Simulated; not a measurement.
C$_{2}$H$_{9}$AlS

```xyz
13

Al   -0.4293   -0.2347   -0.3256
S     1.5717    1.3273   -0.7948
C    -1.3614    0.9273    0.9623
C     0.6025   -1.7815    0.3234
H     2.0101    0.6824   -1.8891
H    -0.9757   -0.2751   -1.8342
H     0.8896    2.2282   -1.5220
H    -0.7556    1.1456    1.8477
H    -1.6762    1.8815    0.5279
H    -2.2728    0.4342    1.3200
H     1.1887   -1.5508    1.2187
H    -0.0774   -2.5972    0.5954
H     1.2858   -2.1870   -0.4296
```

The product side of a reaction path; geometry: PBE0-D4/def2-TZVP.

The calculation used RKS PBE0-D4/def2-TZVPP.

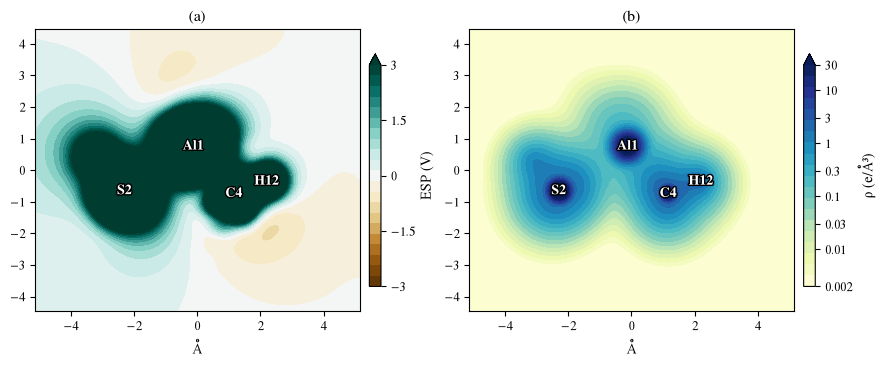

Figure 1. (a) electrostatic potential; (b) total electron density on the plane of atoms S2, Al1 and C4.

Question: Describe what can be read from this map.

Answer: Atoms in the plane: Al, S, C and H. C–Al (1.97 Å): the density is about 0.7 e/Å³ at the midpoint. Al–S (2.58 Å): the density is about 0.33 e/Å³ at the midpoint, with its minimum of 0.2 e/Å³ about 0.9 Å from Al. C–H (1.10 Å): ρ at the midpoint is about 1.9 e/Å³. In this plane, outside the dense part of the molecule, the potential is most negative (−0.8 V) near C4.

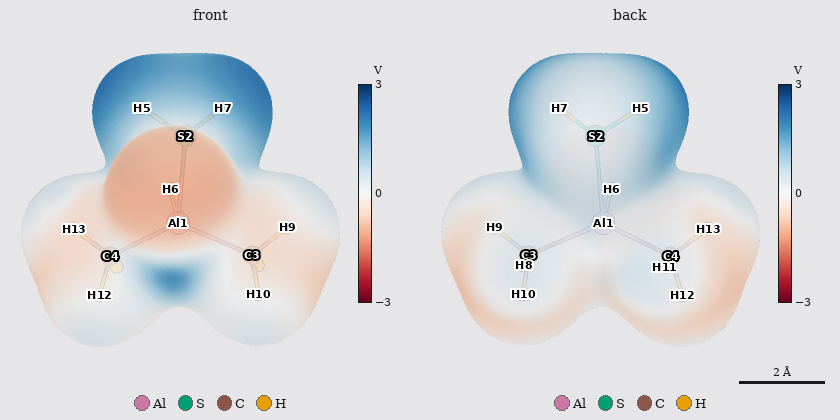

Figure 2. The electrostatic potential painted on the density surface at 0.002 e/bohr³, seen from the front and from behind; the colour scale runs from red (negative) to blue (positive).

Question: Which sites attract a positive test charge, and which a negative one?

Answer: A positive charge is drawn to the negative regions and a negative charge to the positive ones. The most negative region (about −1.1 V) lies over H6, the most positive (about +2.1 V) over H5 and H7.

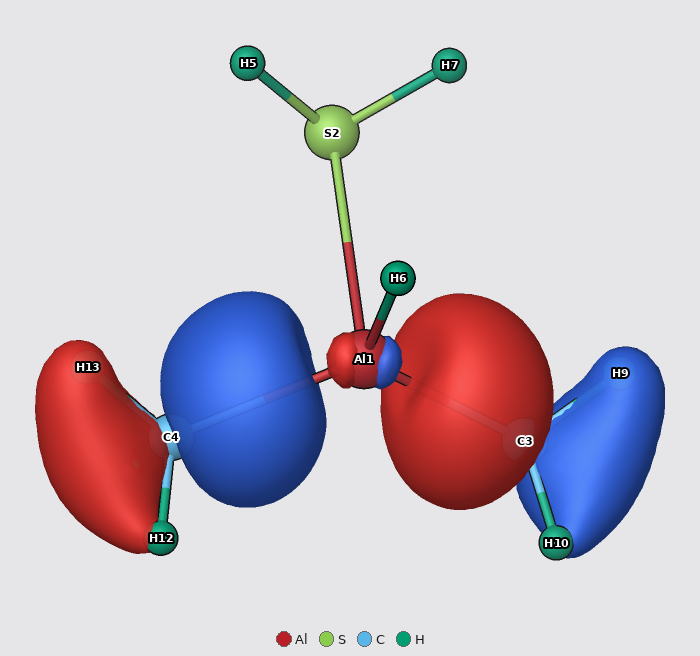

Figure 3. The HOMO at ±0.15 Å⁻³ᐟ² (blue and red are the two phases), seen at a tilt.

Question: Where does this orbital lie, and at what energy?

Answer: By Hirshfeld shares it lies mainly on C3 (about 30 %), C4 (about 30 %) and Al1 (about 20 %). Its energy is −7.25 eV.

Timing: a run of the PBE0-D4/def2-TZVPP calculation behind this (13 atoms in its input) took 3.5 s of wall time on 4 threads of Arm Neoverse V2. Command: `dft run in.yaml --threads 4 --pin off --events-out ev --progress --plain --max-ram 9574MiB`. The host was shared, and the program was a development build.
